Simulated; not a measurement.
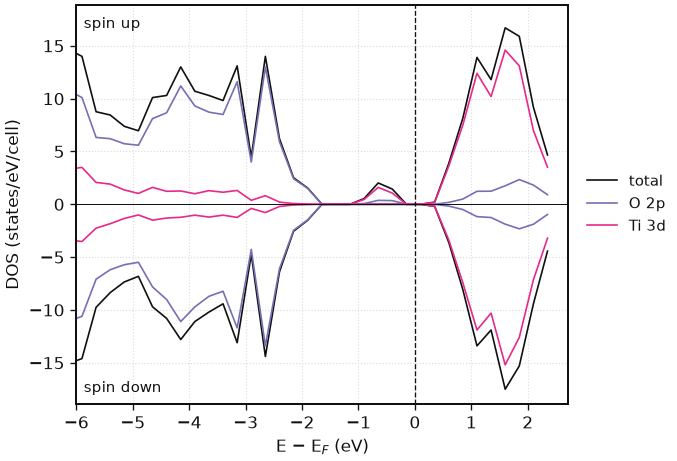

Density of states. Energies are counted from the Fermi level. The partial curves are projected on Löwdin-orthogonalised atomic shells. Spin-down states are drawn negative.

The material is TiO$_{2}$ (defect cell), 24 atoms in the cell, cell charge −1 e; a = 6.56 Å, b = 6.56 Å, c = 5.99 Å, α = 90.00°, β = 90.00°, γ = 90.00°.

DFT with PBE, PAW plane waves, Ueff = 3.83 eV on Ti d, spin-polarised, 3×3×3 k mesh, 420 eV cutoff, Fermi-Dirac smearing of 0.1 eV.

Question: What do the unequal spin channels mean for the moment?

Answer: The two spin channels differ: the cell has a net moment of 1.0 μB, with spin up in the majority.

The atoms aren't at rest in this cell (largest force 1.0 eV/Å), so the relaxed material can differ. The cell carries a charge of -1 e on a uniform background.

Run time: the run behind this (24 atoms in its input) needed 61 s (wall time) on 4 threads (processor not recorded). The program was a development build.
